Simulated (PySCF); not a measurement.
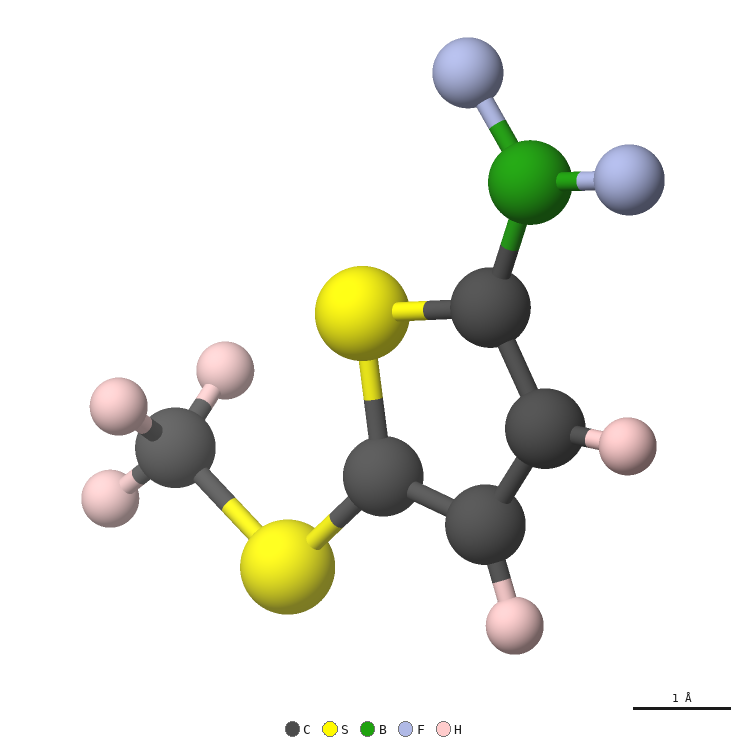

The picture shows a molecular structure as a ball-and-stick model.

Question: Give the formula.

Answer: C₅H₅BF₂S₂, 15 atoms: 5 carbon, 5 hydrogen, 1 boron, 2 fluorine and 2 sulfur.

Question: Name functional groups in it.

Answer: Among them: thioether.

The parts below concern this one geometry. Atoms keep their numbers from picture to picture. The geometry was computed by an optimisation with PBE0-D3(BJ)/def2-SVP. No frequency run is at hand to confirm it as a minimum.

## Shape

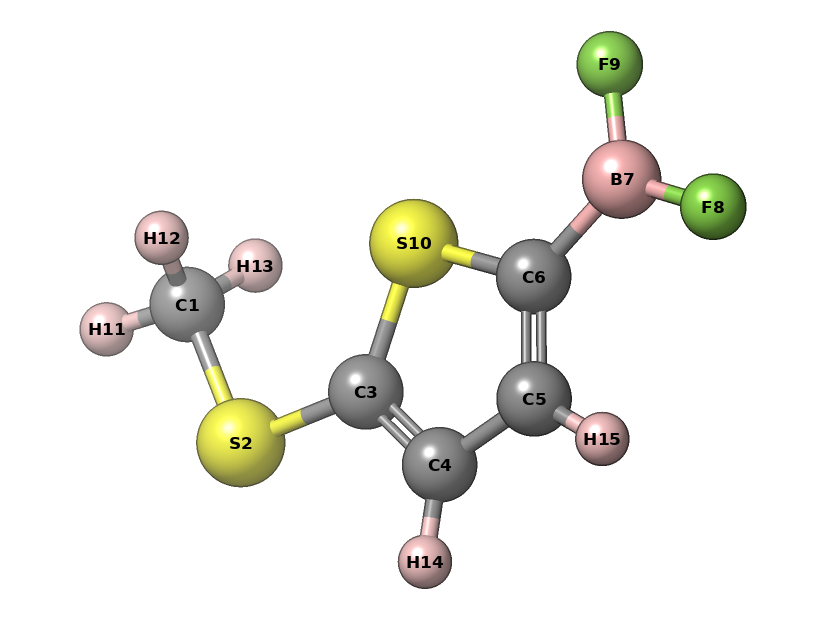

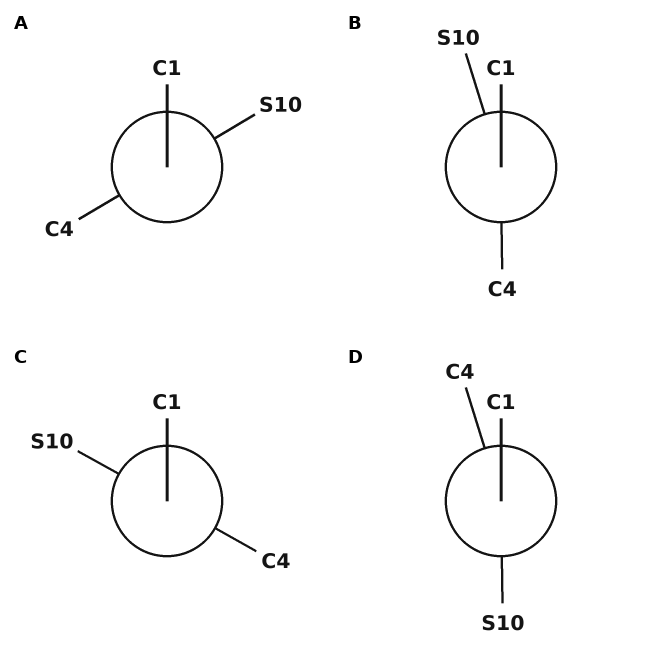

Depth is shown by fading: the farther an atom, the more it takes the colour of the background. Bonds that would overlap in a projection are set slightly apart. No frequency run is at hand to confirm it as a minimum.

Question: Which Newman projection shows the view along S2–C3, with S2 in front?

Answer: B. The torsion angle C1–S2–C3–S10 is −1°, synperiplanar (eclipsed).

## NMR shielding

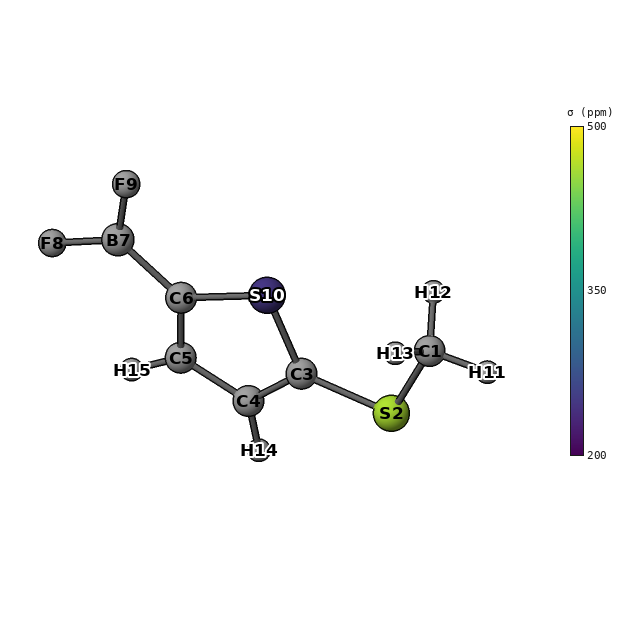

Atoms are coloured by their isotropic NMR shieldings (S only, the others grey). No frequency run is at hand to confirm it as a minimum. Properties computed with GIAO PBE0/pcSseg-1 NMR shielding, non-relativistic, IEF-PCM acetonitrile (PySCF 2.14.0).

List the isotropic NMR shieldings of the S atoms.

```json
{"atom": "S2", "σ (ppm)": "462.4"}
{"atom": "S10", "σ (ppm)": "247.5"}
```

## Polarisability

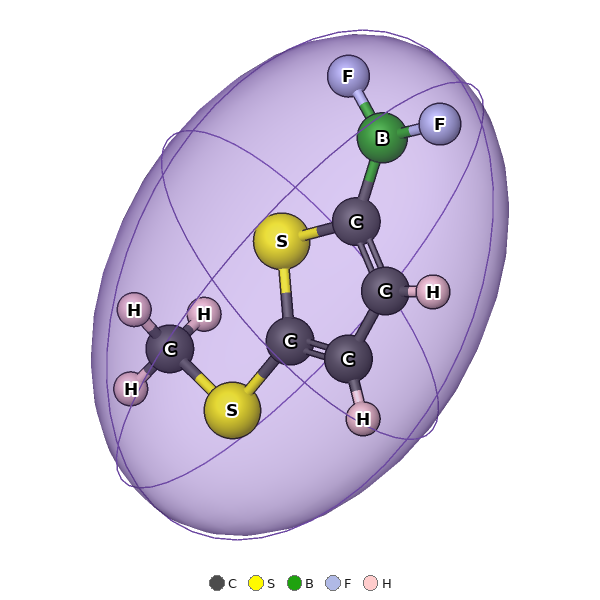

The ellipsoid shows the static dipole polarisability: its half-axes are proportional to the principal values. No frequency run is at hand to confirm it as a minimum. Method: CAM-B3LYP/def2-SVPD in acetonitrile (IEF-PCM) (PySCF 2.14.0).

Question: How large and how anisotropic is the polarisability?

Answer: Principal values 100.2, 164.1, 222.0 bohr³; mean 162.1 bohr³ (24.02 Å³); anisotropy 105.5 bohr³, so the longest axis is 2.22 times the shortest.

## Excitation

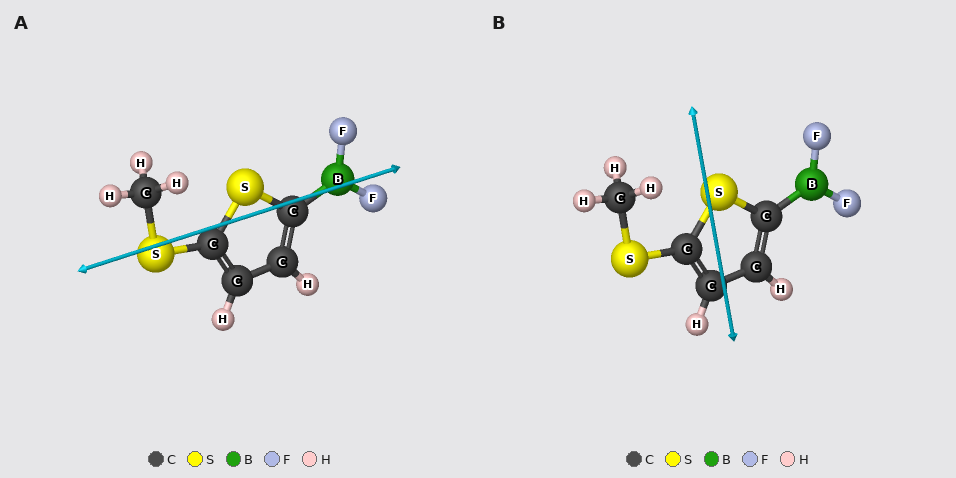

The double arrows show the directions of two transition dipoles from the ground state (lengths mean nothing). No frequency run is at hand to confirm it as a minimum. Properties computed with TDDFT CAM-B3LYP/def2-SVPD, vertical, IEF-PCM acetonitrile (non-equilibrium linear response), core orbitals frozen in the response (PySCF 2.14.0).

Question: One belongs to singlet state 1 and one to singlet state 3. Which is which?

Answer: A: state 1, 4.28 eV (290 nm), oscillator strength 0.43, mainly HOMO → LUMO (weight 0.96).
B: state 3, 5.30 eV (234 nm), oscillator strength 0.066, mainly HOMO−1 → LUMO (weight 0.86).

## Quadrupole coupling

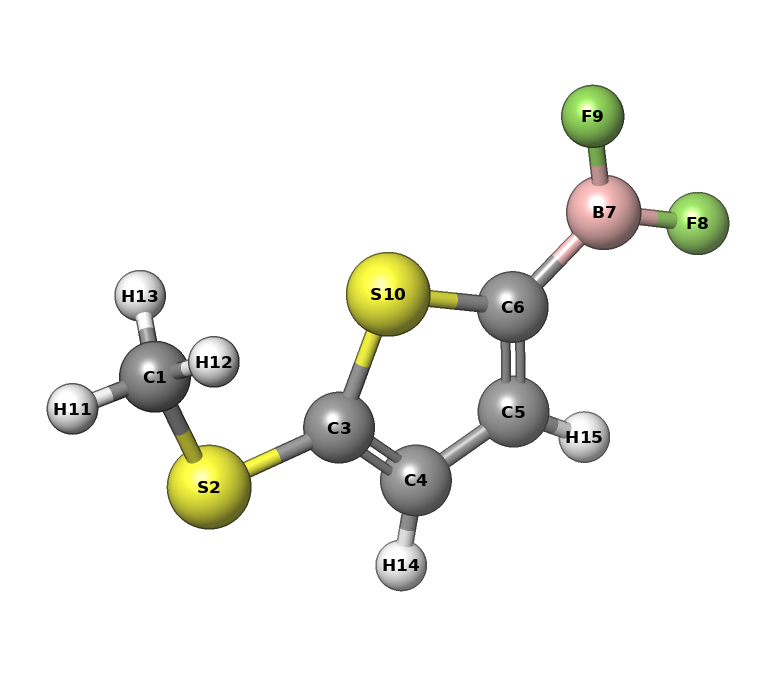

No frequency run is at hand to confirm it as a minimum. Electric field gradients from the ground-state density, PBE0/pcSseg-1 in acetonitrile (IEF-PCM) (PySCF 2.14.0), non-relativistic apart from any core potentials.

Give the largest field-gradient component, the quadrupole coupling constant and the asymmetry for 33S at S2 (Q = −67.81 mb), 11B at B7 (Q = 40.59 mb), 33S at S10 (Q = −67.81 mb).

```tsv
atom	V_zz (a.u.)	e²qQ/h (MHz)	η
S2	−2.692	42.9	0.76
B7	0.321	3.06	0.69
S10	1.950	−31.1	0.55
```

Wall times with 15 atoms in the input: PBE0/pcSseg-1 NMR shielding, 75 s; TDDFT CAM-B3LYP/def2-SVPD, 2.1 min; PBE0-D3(BJ)/def2-SVP geometry optimisation, 3.3 min. They ran on one thread of Arm Neoverse N1. This isn't a like-for-like benchmark. The hosts were shared with other jobs.
